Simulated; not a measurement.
## Electronic structure of C$_{4}$H$_{3}$Cl$_{3}$ (SMILES ClC1=C(Cl)[C@H](Cl)C1) in real space

Input file:

```
crystal:
  periodic: [false, false, false]
  atoms:
    - {symbol: C, position_ang: [-0.603096, 0.176873, -0.562896]}
    - {symbol: C, position_ang: [0.047745, 0.498340, -1.696618]}
    - {symbol: C, position_ang: [-0.407698, 1.932566, -1.663449]}
    - {symbol: C, position_ang: [-1.119534, 1.578310, -0.313043]}
    - {symbol: Cl, position_ang: [-0.835707, -1.279577, 0.299982]}
    - {symbol: Cl, position_ang: [1.009565, -0.347269, -2.823803]}
    - {symbol: Cl, position_ang: [0.894664, 3.172324, -1.564620]}
    - {symbol: H, position_ang: [-1.080694, 2.235487, -2.476987]}
    - {symbol: H, position_ang: [-2.214603, 1.697704, -0.314904]}
    - {symbol: H, position_ang: [-0.679360, 2.093260, 0.552777]}
basis:
  gaussian:
    orbitals: def2-SVPD
hamiltonian:
  xc: pbe0
output: {forces: true, orbitals: {seedname: orbitals}}
```

Command:

```sh
dft run input.yaml --threads 2 --pin off --max-ram 4350MiB --events-out events.jsonl --progress --plain --runs-dir runs
```

Geometry: B3LYP-D3(BJ)/def2-SVP.

Computed with isolated molecule in a Gaussian basis; Kohn-Sham density functional theory, functional PBE0.

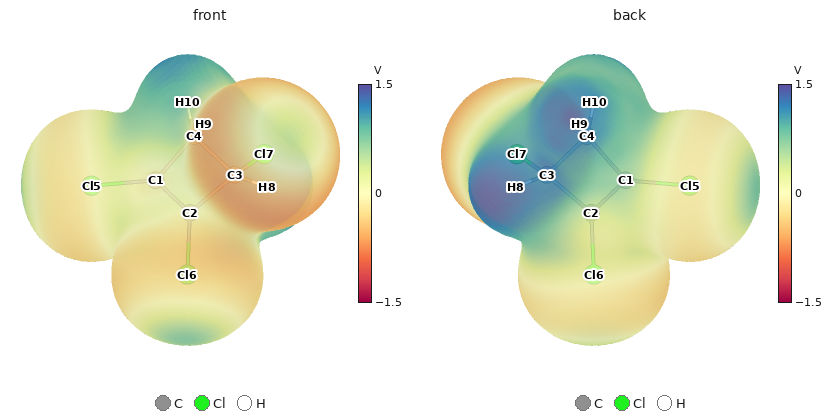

Figure 1. The molecular electrostatic potential painted on the density surface at 0.002 e/bohr³, seen from the front and from behind; the colour scale runs from red (negative) to blue (positive).

Question: Describe the electrostatic potential map.

Answer: The most negative region (about −0.7 V, or −16 kcal/mol for a unit charge) lies over Cl7, the most positive (about +1.4 V, or +32 kcal/mol for a unit charge) over H8 and H9. Cl5 shows a σ-hole: about +0.8 V, or +18 kcal/mol for a unit charge at the tip opposite its bond, against about −0.2 V on its flanks. Cl6 shows a σ-hole: about +0.8 V, or +18 kcal/mol for a unit charge at the tip opposite its bond, against about −0.3 V, or −7 kcal/mol for a unit charge on its flanks. Cl7 shows a σ-hole: about +0.4 V, or +9 kcal/mol for a unit charge at the tip opposite its bond, against about −0.5 V, or −12 kcal/mol for a unit charge on its flanks.

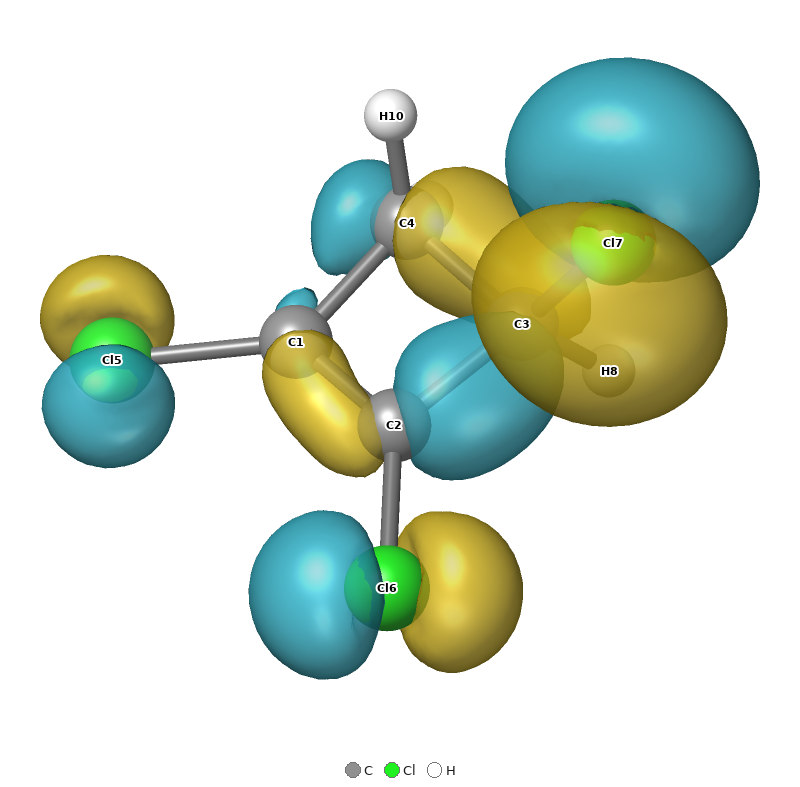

Figure 2. The HOMO−1 at ±0.1 Å⁻³ᐟ² (yellow and cyan are the two phases), seen at a tilt.

Question: What is the character of this orbital?

Answer: By Hirshfeld shares it lies mainly on Cl7 (about 65 %), Cl6 (about 10 %) and C3 (about 10 %). Its energy is −8.77 eV.

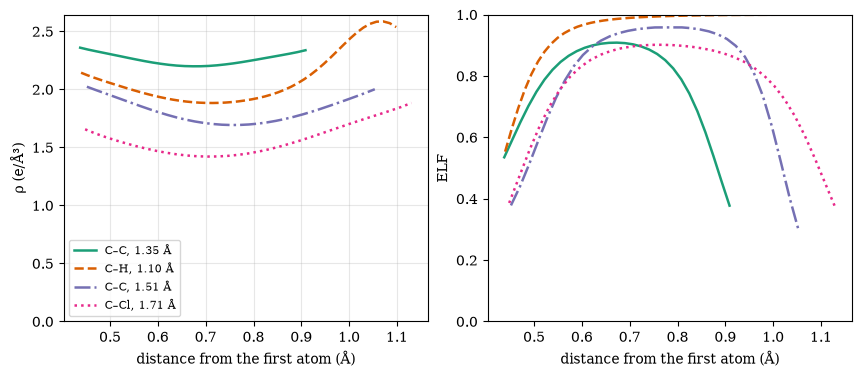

Figure 3. Total electron density and ELF along straight lines between neighbouring atoms. The curves leave out the atomic cores.

Question: Compare the contacts.

Answer: C–C (1.35 Å): ρ is about 2.2 e/Å³ halfway; the ELF peaks at about 0.90 between the atoms; a covalent bond.
C–H (1.10 Å): ρ is about 2 e/Å³ halfway; the ELF climbs to about 1 towards the hydrogen, as it does in any bond to H; a covalent bond by its length.
C–C (1.51 Å): ρ at the midpoint is about 1.7 e/Å³; the ELF peaks at about 0.95 between the atoms, as expected for localised, covalent bonding.
C–Cl (1.71 Å): ρ is about 1.5 e/Å³ halfway; the ELF peaks at about 0.90 between the atoms; a covalent bond.

Run time: the run behind this (10 atoms in its input) needed 8.7 s of wall time on 2 threads of Arm Neoverse V1. The host was shared with other jobs. The program was a development build.
